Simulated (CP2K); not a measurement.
# N 1s spectrum of aminoacetonitrile

Aminoacetonitrile (C₂H₄N₂) as a free molecule: its N 1s excitations, computed by linear-response time-dependent DFT in CP2K (PBE with 45 % exact exchange, aug-cc-pVDZ basis) at a relaxed geometry; the core level is corrected by the GW2X method. Each line is drawn as a Gaussian of 0.4 eV full width. Dashed lines mark the ionisation thresholds.

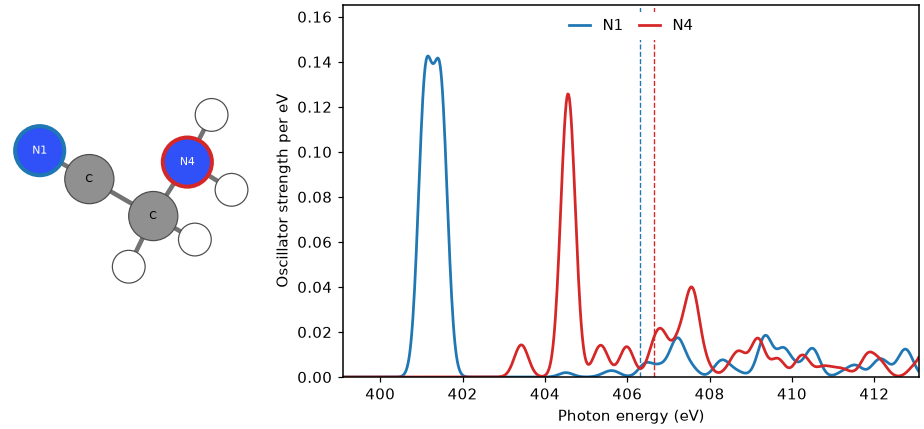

**Which N atom has its first maximum at the lowest photon energy?** N1 (bonded to C), at 401.2 eV.

**How far apart are the first maxima of N1 and N4?** 2.3 eV.

The level of N4 is the deepest: its ionisation energy, 406.6 eV, exceeds that of N1 by 0.3 eV. N 1s lines computed in this way usually lie within about 1 eV of measured ones; vibrations are left out. Lines above the threshold stand for a continuum and depend on the basis set.

Run time: 16 s on 2 threads of Arm Neoverse V2, shared host (CP2K, core-level spectrum, PBEh(45%), all-electron, C2H4N2, 8 atoms, basis aug-cc-pVDZ).
